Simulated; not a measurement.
# Dielectric response of Li2S (111) films, part 5 of 5

Wanted: ε of antifluorite Li2S (111) by finite fields on slabs, and the band edges against the vacuum where run.

Plane-wave DFT, PBE, built-in PAW (set soft_1); PAW set soft_1 (the session's first sound run).

So far. Step 27 (The bulk with HSE06): The gap is 4.34 eV. Step 28 (Band edges against the vacuum, levels HSE06): The program warns that the averaged potential varies by 0.03 eV in the slab's middle, which these edges carry as an error.

## 29. The same run with other settings

This step: plane-wave DFT, PBE, built-in PAW (set soft_1).

System of this step: Li2S (111), 2 units. The cell holds 6 atoms: 4 Li and 2 S. Its edges and angles: a = 4.045 Å, b = 4.045 Å, c = 22.954 Å, α = 90.0°, β = 90.0°, γ = 120.0°. It derives from Li2S (antifluorite Li2S). Vacuum lies along c.

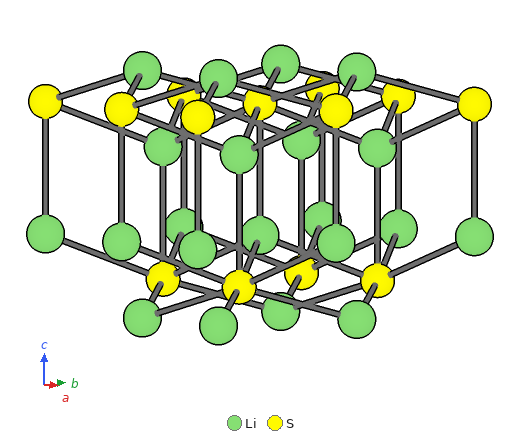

The cell of this step (lithium green, sulfur yellow). 2×2×1 cells are drawn. Some periodic images of atoms are drawn too.

An input spoilt on purpose, to show how the run answers: it repeats the earlier run at 0.05 V/Å, 2 units with efield.amplitude from 0.05 to 3.0, and scf.max_iter set to 60.

Input file input.yaml:

```yaml
crystal:
  lattice:
    - [4.0446507879, -2.9e-09, 0.0]
    - [-2.0223253915, 3.5027703332, 0.0]
    - [0.0, 0.0, 22.9536653096]
  atoms:
    - { symbol: Li, position: [0.6666666667, 0.3333333333, 0.3996419068] }
    - { symbol: S, position: [0.3333333333, 0.6666666667, 0.4271863188] }
    - { symbol: Li, position: [0.0, 0.0, 0.4652998619] }
    - { symbol: Li, position: [0.3333333333, 0.6666666667, 0.5347001493] }
    - { symbol: S, position: [0.0, 0.0, 0.5728136639] }
    - { symbol: Li, position: [0.6666666667, 0.3333333333, 0.6003580992] }
kpoints:
  mp_grid: { grid: [6, 6, 1] }
hamiltonian:
  xc: pbe
  pseudopotentials: { kind: paw, paw: { folder: soft_1 } }
scf:
  occupations: { method: fixed }
  convergence: { dr2_threshold: 1.0e-10 }
  max_iter: 60
efield:
  axis: 3
  dipole_correction: true
  ramp_position: 0.97
  ramp_width: 0.06
  amplitude: 3.0
output:
  write_potential: true
  write_density: true
  volumetric_format: npy
```

Run with:

```sh
$ dft run input.yaml --threads 4 --pin off --max-ram 8192MiB --backend cpu --events-out ev --progress --plain --runs-dir out
```

Numbers of over 12 decimals in the logs are rounded to 6 here.

The program printed:

```text
[...]
Crystal: 6 atoms, lattice volume = 325.196 Å³
Basis set: ecut = 420 eV, 6353 PW (Γ)
Bands: 18, of which v1, the nominal top of the filled ones, is band 12 counted from 1 (11 counted from 0)
Symmetry: 6 space group operations
k-points: 7 of 36 (time reversal used)
[...]
SCF iter   1: F=—  HF=-2635.581093 eV  |F-HF|=—  |Δ(HF+E_count)|=         —  Δρ=2.11e-2  dr2=7.80e0  ethr=3.10e-3  p=2.006 e·Å  D=1.12e0 V/Å  ΔV_dip=-25.62 eV  dr2_dipole=1.04e0  V_vac-E_F(+/−)=30.69/7.64 eV  ⟨swp⟩=8.7  Hψ=818  notcnv=0  defer=26
[...]
SCF iter  37: F=-2632.576410 eV  HF=-2632.576410 eV  |F-HF|=4.00e-11  |Δ(HF+E_count)|=  5.23e-11  Δρ=1.11e-7  dr2=5.50e-11  ethr=1.00e-12  p=1.579 e·Å  D=8.79e-1 V/Å  ΔV_dip=-20.17 eV  dr2_dipole=4.21e-13  V_vac-E_F(+/−)=27.05/-1.00 eV  ⟨swp⟩=22.1  Hψ=1267  notcnv=0
WARN: efield: at this solve's end the planar-averaged density reaches 3.35e-3 e/Å³ inside the ramp window [0.9264, 0.2484] (bound 1e-5 e/Å³); the window's nearer edge stands 3.47 Å from this solve's nearest atom along the axis. Its free energy, forces, stress, dipole, levels and responses can be off, and this figure does not tell by how much. The cell may have no vacuum along `efield.axis`. A short vacuum, a low `basis.ecutwfc` or `basis.ecutrho_ratio` and negative occupations (`scf.occupations.method`) can put density there. See the manual's quickstart, § The vacuum guard
WARN: a fill by count may have filled part of one level: at k-index 0 the highest filled band, -3.795266 eV, and the lowest empty band, -3.795266 eV, stand 2.309e-14 eV apart, within the solve's uncertainty, 1.000e-5 eV. If they are one level, whatever splits it, however little, can move the result. A smearing (`scf.occupations.method` with a `width`) well over the split that the run's distortions make, where the dec [...]
SCF 1 converged in 37 iterations: F = -2632.576410 eV  dr2 = 5.50e-11
[...]
SCF converged after 37 iterations
[...]
Free energy (F): -2632.576410 eV
[...]
Internal energy: -2632.576410 eV  (E = F + TS)
E sigma→0 (E₀):  -2632.576410 eV
Fermi energy:    -3.795266 eV
Dipole field:    D = 0.878764 V/Å  (p = 1.579267 e·Å, saw-weighted, corrected)
Work function:   not extracted (applied field tilts the vacuum); planar V_es + V_field profile in the machine report
[...]
Vacuum region:   at the solve's end the planar-averaged density reaches 3.35e-3 e/Å³ inside the ramp window [0.9264, 0.2484] (bound 1e-5 e/Å³)
[...]
--- Band table (eV; the first three rows and the last of 7) ---
  k-point 0: bands = [... 8 lower, -5.0957, -4.6556, -4.0158, -3.7953, -3.7953, -0.6066, 0.8553, 1.7156, ... 2 higher]
  k-point 1: bands = [... 8 lower, -5.3188, -4.4827, -4.3814, -3.9967, -3.7998, -0.2877, 1.0543, 1.7133, ... 2 higher]
  k-point 2: bands = [... 8 lower, -5.6945, -5.3109, -4.3452, -4.2607, -2.9779, -0.0807, 0.5844, 1.2438, ... 2 higher]
  k-point 6: bands = [... 8 lower, -5.8352, -5.3135, -5.2355, -4.2521, -0.8162, -0.4161, -0.2324, 0.9593, ... 2 higher]
```

It took 2.2 s on 4 threads of Intel Xeon Platinum 8559C (Emerald Rapids), shared host; peak memory 0.51 GiB; 7.8 s of CPU time.

| quantity | this run | earlier run | difference |
| --- | --- | --- | --- |
| dipole along the normal (e·Å) | 1.579 | 0.02152 | 1.6 |

The applied field differs between the two, so the dipoles differ in any case.

In so strong a field the program warns of density in the ramp of the sawtooth; these numbers are not the system's.

## 30. The same run with other settings: basis.ecutrho_ratio = 9 and accuracy = "medium"

Another changed input: it repeats the earlier run at 0.05 V/Å, 2 units with basis.ecutrho_ratio to 9 and accuracy to medium.

Changes to input.yaml since step 29:

```diff
@@ -20,3 +20,2 @@
   convergence: { dr2_threshold: 1.0e-10 }
-  max_iter: 60
 efield:
@@ -26,3 +25,3 @@
   ramp_width: 0.06
-  amplitude: 3.0
+  amplitude: 0.05
 output:
@@ -31 +30,4 @@
   volumetric_format: npy
+basis:
+  ecutrho_ratio: 9
+accuracy: medium
```

The program printed:

```text
[...]
Crystal: 6 atoms, lattice volume = 325.196 Å³
Basis set: ecut = 420 eV, 6353 PW (Γ)
Bands: 18, of which v1, the nominal top of the filled ones, is band 12 counted from 1 (11 counted from 0)
Symmetry: 6 space group operations
k-points: 7 of 36 (time reversal used)
[...]
SCF iter   1: F=—  HF=-2632.176613 eV  |F-HF|=—  |Δ(HF+E_count)|=         —  Δρ=2.01e-2  dr2=4.86e0  ethr=3.10e-3  p=0.029 e·Å  D=1.59e-2 V/Å  ΔV_dip=-0.36 eV  dr2_dipole=1.58e-4  V_vac-E_F(+/−)=10.64/9.96 eV  ⟨swp⟩=6.4  Hψ=700  notcnv=0  defer=22
[...]
SCF iter  12: F=-2630.425569 eV  HF=-2630.425569 eV  |F-HF|=3.64e-12  |Δ(HF+E_count)|=  3.68e-10  Δρ=7.33e-8  dr2=1.69e-11  ethr=1.00e-12  p=0.022 e·Å  D=1.20e-2 V/Å  ΔV_dip=-0.27 eV  dr2_dipole=4.21e-14  V_vac-E_F(+/−)=5.15/4.38 eV  ⟨swp⟩=14.3  Hψ=771  notcnv=0
SCF 1 converged in 12 iterations: F = -2630.425569 eV  dr2 = 1.69e-11
[...]
SCF converged after 12 iterations
[...]
Free energy (F): -2630.425569 eV
[...]
Internal energy: -2630.425569 eV  (E = F + TS)
E sigma→0 (E₀):  -2630.425569 eV
Fermi energy:    -2.775213 eV
Dipole field:    D = 0.011975 V/Å  (p = 0.021521 e·Å, saw-weighted, corrected)
Work function:   not extracted (applied field tilts the vacuum); planar V_es + V_field profile in the machine report
[...]
--- Band table (eV; the first three rows and the last of 7) ---
  k-point 0: bands = [... 8 lower, -3.0164, -3.0164, -2.7752, -2.7752, 0.7842, 1.2690, 2.0045, 2.5851, ... 2 higher]
  k-point 1: bands = [... 8 lower, -3.3925, -3.2786, -3.1658, -2.9458, 1.1790, 1.4963, 2.3606, 2.8061, ... 2 higher]
  k-point 2: bands = [... 8 lower, -4.0135, -3.6911, -3.2689, -3.1288, 1.5986, 2.1313, 2.4428, 3.2832, ... 2 higher]
  k-point 6: bands = [... 8 lower, -4.6077, -4.1121, -3.4274, -3.3912, 2.1815, 3.5140, 3.5686, 3.6135, ... 2 higher]
```

It took 1.6 s on 4 threads; peak memory 0.72 GiB; 5.2 s of CPU time.

This step gave:

```yaml
gap_on_the_k_mesh: 3.559 eV
dipole_along_the_normal: 0.02152 e·Å
```

| quantity | this run | earlier run | difference |
| --- | --- | --- | --- |
| dipole along the normal (e·Å) | 0.02152 | 0.02152 | -6.3e-7 |
| gap on the k-mesh (eV) | 3.559 | 3.560 | -5.6e-4 |

Nothing in the table moves by 0.01 in its unit (for the dipole 0.5 % and 5e-5 e·Å).

## 31. Results

```yaml
electronic_eps_from_the_thickness_series: 3.87
static_eps_from_the_thickness_series: 7.75
local_electronic_eps_middle_of_5_units: 3.87
ionisation_energy_levels_by_pbe: 4.66 eV
electron_affinity_levels_by_pbe: 1.26 eV
ionisation_energy_levels_by_hse06: 5.37 eV
electron_affinity_levels_by_hse06: 1.02 eV
```

In words: The films give an electronic ε of 3.87 and a static ε of 7.75. The slope of the series and the field inside the thickest film give 3.87 and 3.87, in agreement. Ions raise ε from 3.87 to 7.75. HSE06 levels deepen the valence edge by 0.71 eV on the same PBE surface dipole. The alignment warns that the averaged potential still varies by 0.03 eV in the slab's middle, which the band edges carry as an error. The in-plane lattice constants are held at typed bulk values. Semilocal functionals tend to overestimate the electronic ε a little.

[Logs are printed without paths, hosts, clocks, repeated set-up lines and the standing remarks that a program may print on its own settings, such as how far it seeks lower states.]

[Hosts, paths, dates, database ids (printed as entryN), source tags and the programs' standing remarks are cut or masked in the printed files.]

[Maps of the electrostatic potential energy from the program leave out the sawtooth potential of an applied field or a dipole correction, so their vacuum need not be flat; planar profiles and work functions include it.]
